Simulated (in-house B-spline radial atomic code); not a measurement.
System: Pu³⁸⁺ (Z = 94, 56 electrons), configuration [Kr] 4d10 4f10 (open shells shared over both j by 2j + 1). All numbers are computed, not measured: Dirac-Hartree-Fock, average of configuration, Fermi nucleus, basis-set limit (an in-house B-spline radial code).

```
Z = 94
electrons = 56.0
configuration = [Kr] 4d10 4f10
hamiltonian = dirac
method = hf
spin_polarised = False
nucleus = fermi
rms_radius = 5.8948
mass_number = 244
atomic_mass = 244.064204401
speed_of_light = 137.035999084
```

Wanted: the electron density ρ(r) on a logarithmic scale.

The density falls from 5.0×10⁶ electrons/bohr³ at the inner end (r = 0.00021 bohr) to 0.001 at r = 1.01 bohr, a common measure of the size of an atom or ion. The steps in the slope mark the shells; the radial density has its minima at 0.018, 0.073 and 0.21 bohr.

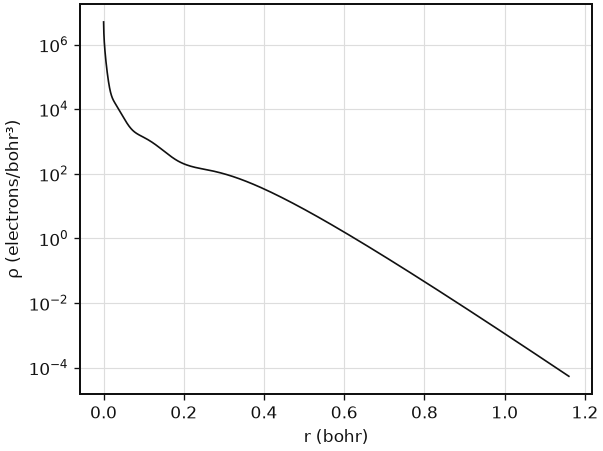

Run time: a run of the calculation behind this took 0.99 s of wall time on one thread (processor not recorded).
